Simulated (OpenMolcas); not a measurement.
**Single-point calculation of As$_{2}$**

System: As$_{2}$, SMILES [As]#[As].
Method: RI-MP2/ANO-R1, RHF, sfX2C (OpenMolcas 26.06).

The geometry comes from this level: GFN2-xTB.

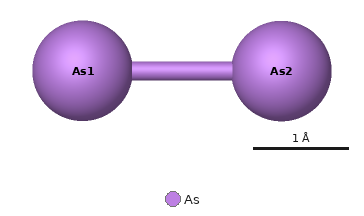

*The structure as given in the input (ball-and-stick view, seen at an oblique angle; atoms are numbered from 1 in the order of the input).*

Input:
```
* As2 RI-MP2

&GATEWAY
  Coord
  2
  bohr
  As     0.00000000     0.00000000     0.00000000
  As     0.00000000     0.00000000     3.95702981
  Basis=ANO-R1
  Group=NoSym
  RICD
  CDThreshold=0.0001

&SEWARD

&SCF
  PrOrbitals=0

&MBPT2
  Frozen=18
```

Run on 1 thread of Arm Neoverse V1, 24 GiB of memory available, shared host.

Launched with:
```bash
export MOLCAS_MEM=1860
pymolcas job.input > job.log
```

Log:
```
--- Start Module: gateway ---

                                              &GATEWAY

                       available to each process: 1.9 GB of memory, 1 thread

++    Symmetry information:
      ---------------------

                    Character Table for C1

                             E
                    a        1  x, y, xy, Rz, z, xz, Ry, yz, Rx, I
--

++    Basis set information:
      ----------------------

      Basis set label: AS.ANO-R...5S4P3D1F.

      Electronic valence basis set:
      ------------------
      Associated Effective Charge  33.000000 au
      Associated Actual Charge     33.000000 au
      Nuclear Model: Finite nucleus - Gaussian distribution
        Gaussian exponent, Xi/bohr**(-2):  2.50420E+08

      Shell  nPrim  nBasis  Cartesian Spherical Contaminant
         s      21       5        X
         p      15       4        X
         d       9       3                 X
         f       6       1                 X
--

++    Molecular structure info:
      -------------------------

                    ************************************************
                    **** Cartesian Coordinates / bohr, angstrom ****
                    ************************************************

     Center  Label                x              y              z                     x              y              z
        1      AS1              0.000000       0.000000       0.000000              0.000000       0.000000       0.000000
        2      AS2              0.000000       0.000000       3.957030              0.000000       0.000000       2.093970
--

            Nuclear Potential Energy            275.20641802 au

--- Stop Module: gateway /rc=_RC_ALL_IS_WELL_ ---
--- Module gateway spent 2 seconds ---

--- Start Module: seward ---

                                              &SEWARD

                       available to each process: 1.9 GB of memory, 1 thread

               SEWARD will generate:
                  Multipole Moment integrals up to order  2
                  Kinetic Energy integrals
                  Nuclear Attraction integrals (finite nuclei - Gaussian type)
                  One-Electron Hamiltonian integrals
                  Velocity integrals
                  Relativistic X2C integrals
                  Orbital angular momentum around (  0.0000   0.0000   1.9785 )
                  Velocity quadrupole around (  0.0000   0.0000   1.9785 )
                  Atomic mean-field integrals
                  RI decomposed two-electron repulsion integrals stored Cholesky style
                   - acCD auxiliary basis
                   - CD Threshold:   1.00E-04

                   Integrals are discarded if absolute value <: 1.00E-14
                   Integral cutoff threshold is set to       <: 1.00E-16

            Nuclear Potential Energy            275.20641802 au

      Basis set specifications :
      Symmetry species         a
      Basis functions           78

--- Stop Module: seward /rc=_RC_ALL_IS_WELL_ ---
--- Module seward spent 3 seconds ---

--- Start Module: scf ---

                                                &SCF

                       available to each process: 1.9 GB of memory, 1 thread

++    Input section:
      --------------

      Header of the integral files:

      Cartesian coordinates in angstrom:
      -----------------------------------------------------
      No.  Label        X            Y            Z
      -----------------------------------------------------
       1   AS1        0.00000000   0.00000000   0.00000000
       2   AS2        0.00000000   0.00000000   2.09397000
      -----------------------------------------------------
      Nuclear repulsion energy =  275.20641802
--

++    Orbital specifications:
      -----------------------

      Symmetry species               1
                                     a
      Frozen orbitals                0
      Occupied orbitals             33
      Secondary orbitals            45
      Deleted orbitals               0
      Total number of orbitals      78
      Number of basis functions     78
--

      Molecular charge                           0.000

++    Optimization specifications:
      ----------------------------

      SCF Algorithm: LK-RI/DF
      LK screening threshold:                     4.50E-02
      Local-Exchange (LK) algorithm.
       - the density matrix is decomposed
      The actual AO density is used
      Number of density matrices in core                 5
      Maximum number of NDDO SCF iterations            400
      Maximum number of HF SCF iterations              400
      Threshold for SCF energy change             1.00E-09
      Threshold for density matrix                1.00E-04
      Threshold for Fock matrix                   1.50E-04
      Threshold for linear dependence             1.00E-09
      Threshold at which DIIS is turned on        1.50E-01
      Maximum depth in the DIIS procedure                5
      Maximum depth in the BFGS Hessian update          30
      Threshold at which QNR/C2DIIS is turned on  7.50E-02
      Threshold for Norm(delta) (QNR/C2DIIS)      1.00E-03
      All orbitals punched on: SCFORB
--

      Input vectors read from INPORB
      Orbital file label: *Guess orbitals

++ Convergence information
                                   SCF        iterations: Energy and convergence statistics

Iter     Tot. SCF        One-elec.       Two-elec.     Energy      Max Dij or  Max Fij      DNorm      TNorm      AccCon     Time
         Energy          Energy          Energy        Change      Delta Norm                                                in Sec.

 The total and one-electron energies are shifted by a value of      4000. a.u.

   1  -518.070646614 -2835.906651025  2042.629586394   0.00E+00    2.20E-01*   9.60E-02*    1.15E+01   4.65E+02   None         0.
   2  -518.162254312 -2846.040545545  2052.671873215  -9.16E-02*   7.39E-02*   5.95E-02*    1.15E+01   4.66E+02   EDIIS        0.
   3  -518.173420309 -2841.115211248  2047.735372921  -1.12E-02*   2.65E-02*   1.78E-02*    1.15E+01   4.65E+02   c2DIIS       0.
   4  -518.176145753 -2843.039014090  2049.656450319  -2.73E-03*   6.00E-03*   2.50E-03*    1.15E+01   4.66E+02   QNRc2DIIS    0.
   5  -518.176208215 -2842.728546832  2049.345920599  -6.25E-05*   3.37E-03*   1.37E-03*    1.15E+01   4.66E+02   QNRc2DIIS    0.
   6  -518.176221246 -2842.837999446  2049.455360183  -1.30E-05*   2.83E-04    1.08E-04     1.14E+01   4.66E+02   QNRc2DIIS    0.
   7  -518.176221432 -2842.830091887  2049.447452437  -1.86E-07*   1.26E-04    4.55E-05     1.14E+01   4.66E+02   QNRc2DIIS    0.
   8  -518.176221452 -2842.830028469  2049.447388999  -1.96E-08*   1.37E-05    1.81E-05     1.14E+01   4.66E+02   QNRc2DIIS    0.
   9  -518.176221453 -2842.830218768  2049.447579297  -1.01E-09*   3.91E-06    1.59E-06     1.14E+01   4.66E+02   QNRc2DIIS    0.
  10  -518.176221453 -2842.830234770  2049.447595300  -8.64E-11    5.21E-07    2.05E-07     1.14E+01   4.66E+02   QNRc2DIIS    0.

       Convergence after  10 Iterations
--

 *****************************************************************************************************************************
 *                                             SCF/KS-DFT Program, Final results                                             *
 *                                                       Final Results                                                       *
 *****************************************************************************************************************************

::    Total SCF energy                              -4518.1762214526
      One-electron energy                           -6842.8302347700
      Two-electron energy                            2049.4475952995
      Nuclear repulsion energy                        275.2064180179
      Kinetic energy (interpolated)                  4799.9465901115
      Virial theorem                                    0.9412971867
      Total spin, S(S+1)                                0.0000000000
      Total spin, S                                     0.0000000000
      Max non-diagonal density matrix element           0.0000006435
      Max non-diagonal Fock matrix element              0.0000000866

      No orbitals printed

++    Molecular charges:
      ------------------

      Mulliken charges per centre
      ---------------------------

                AS1     AS2
      Total   33.0000 33.0000

      N-E     -0.0000  0.0000

      Total electronic charge=   66.000000

      Total            charge=   -0.000000
--

++    Static properties:
      ------------------

      LoProp Charges per center

                   AS1      AS2
      Nuclear     33.0000  33.0000
      Electronic -33.0000 -33.0000

      Total       -0.0000   0.0000
--

++    Natural Bond Order analysis
      ---------------------------
      Based on LoProp computed density
      -------------------------------------------------------------------------------------
      Atom A       Atom B       Bond Order
        AS1          AS2            2.309
      -------------------------------------------------------------------------------------
      NBO located      4.617 electrons involved in    1 bonds.
      NBO located      1.008 non-bonded electrons on atom AS1
      NBO located      0.998 non-bonded electrons on atom AS1
      NBO located      0.999 non-bonded electrons on atom AS1
      NBO located      0.998 non-bonded electrons on atom AS1
      NBO located      0.998 non-bonded electrons on atom AS1
      NBO located      1.000 non-bonded electrons on atom AS1
      NBO located      1.000 non-bonded electrons on atom AS1
      NBO located      1.000 non-bonded electrons on atom AS1
      NBO located      1.000 non-bonded electrons on atom AS1
      NBO located      1.000 non-bonded electrons on atom AS1
      NBO located      1.000 non-bonded electrons on atom AS1
      NBO located      1.000 non-bonded electrons on atom AS1
      NBO located      1.000 non-bonded electrons on atom AS1
      NBO located      1.000 non-bonded electrons on atom AS1
      NBO located      1.008 non-bonded electrons on atom AS2
      NBO located      0.998 non-bonded electrons on atom AS2
      NBO located      0.999 non-bonded electrons on atom AS2
      NBO located      0.998 non-bonded electrons on atom AS2
      NBO located      0.998 non-bonded electrons on atom AS2
      NBO located      1.000 non-bonded electrons on atom AS2
      NBO located      1.000 non-bonded electrons on atom AS2
      NBO located      1.000 non-bonded electrons on atom AS2
      NBO located      1.000 non-bonded electrons on atom AS2
      NBO located      1.000 non-bonded electrons on atom AS2
      NBO located      1.000 non-bonded electrons on atom AS2
      NBO located      1.000 non-bonded electrons on atom AS2
      NBO located      1.000 non-bonded electrons on atom AS2
      NBO located      1.000 non-bonded electrons on atom AS2
      The remaining    1.212 electrons are to be considered as diffuse
--

++    Molecular properties:
      ---------------------

      Charge (e):
                      =   -0.0000
      Dipole Moment (debye):
      Origin of the operator (angstrom)=    0.0000    0.0000    1.0470
                   X=  3.6207E-13               Y=  2.4329E-13               Z=  1.3481E-08           Total=  1.3481E-08
      Quadrupole Moment (debye*angstrom):
      Origin of the operator (angstrom)=    0.0000    0.0000    1.0470
                  XX= -3.6093E+01              XY=  1.7967E-14              XZ= -8.2114E-13              YY= -3.6093E+01
                  YZ=  3.7127E-13              ZZ= -3.4186E+01
      In traceless form (debye*angstrom)
                  XX= -9.5374E-01              XY=  2.6951E-14              XZ= -1.2317E-12              YY= -9.5374E-01
                  YZ=  5.5691E-13              ZZ=  1.9075E+00
--

--- Stop Module: scf /rc=_RC_ALL_IS_WELL_ ---
--- Module scf spent 1 second ---

--- Start Module: mbpt2 ---

                                               &MBPT2

                       available to each process: 1.9 GB of memory, 1 thread

WARNING!
Default frozen orbitals as non valence orbitals is overwritten by user input.
Default values:  28

      Cartesian coordinates in angstrom:
      -----------------------------------------------------
      No.  Label        X            Y            Z
      -----------------------------------------------------
       1   AS1        0.00000000   0.00000000   0.00000000
       2   AS2        0.00000000   0.00000000   2.09397000
      -----------------------------------------------------
      Nuclear repulsion energy =  275.20641802

      Contents of RUNFILE file:
      -------------------------

      Symmetry species                           1
                                                 a
      Number of basis functions                 78
      Frozen occupied orbitals                  18
      Active occupied orbitals                  15
      Active external orbitals                  45
      Deleted external orbitals                  0

      Reference numbers of frozen occupied orbitals according to the original input sequence
      symmetry species 1                        1  2  3  4  5  6  7  8  9 10 11 12 13 14 15 16 17 18

      Energies of the active occupied orbitals

      symmetry species 1                    -2.082650     -2.078063     -2.078063     -2.077660     -2.077660
                                            -2.076961     -2.076961     -2.071330     -2.071330     -2.067051
                                            -0.873358     -0.622460     -0.375127     -0.336179     -0.336179

      Energies of the active external orbitals

      symmetry species 1                     0.021120      0.021120      0.098546      0.104131      0.282239
                                             0.447150      0.464811      0.464811      0.529946      0.529946
                                             0.598859      0.598859      0.709205      0.709205      0.712900
                                             0.712900      0.912196      1.007986      1.021512      1.021512
                                             1.149322      4.971631      4.971631      5.076397      5.076397
                                             5.187003      5.187003      5.226055      5.583977      5.583977
                                             5.594162      6.903074      6.903074      6.930177      6.934229
                                             6.934229      6.959883      6.959883      6.974139      6.974139
                                             7.021557      7.021557      7.162063      7.162063      7.179150

      ********************************************************************************************************
      *                                               Results                                                *
      ********************************************************************************************************

       SCF energy                           =    -4518.1762214526 a.u.
       Second-order correlation energy      =       -0.9640037710 a.u.
       ( Opposite-Spin contribution         =       -0.6098467578 )

       Total energy                         =    -4519.1402252236 a.u.

       Reference weight ( Cref**2 )         =        0.82375

::    Total MBPT2 energy                            -4519.1402252236

       Zeroth-order energy (E0)             =    -2468.7286261531 a.u.

       Shanks-type energy S1(E)             =    -4519.1406788778 a.u.

--- Stop Module: mbpt2 /rc=_RC_ALL_IS_WELL_ ---

.##################.
.# Happy landing! #.
.##################.

    Timing: Wall=8.73 User=7.90 System=0.81
```

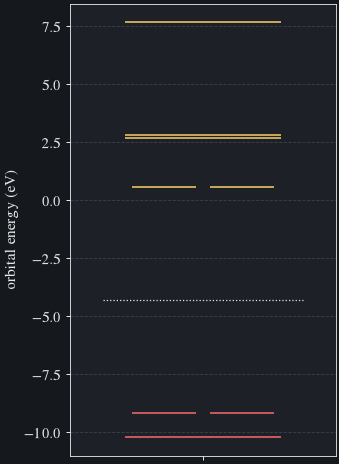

*Orbital energies near the frontier (SCF reference); the dotted line parts filled from empty levels, and levels within 0.02 eV of each other stand side by side.*

Highest filled −9.15 eV, lowest empty 0.57 eV, 9.72 eV apart.

Key numbers:

```csv
quantity,value
outcome,converged
total energy,−4519.140225 hartree
SCF energy,−4518.176221 hartree
MP2 energy,−4519.140225 hartree
correlation energy,−0.964004 hartree
basis functions,78
HOMO of the SCF reference,−9.15 eV
LUMO of the SCF reference,0.57 eV
wall time,9 s
peak memory,0.15 GiB
```
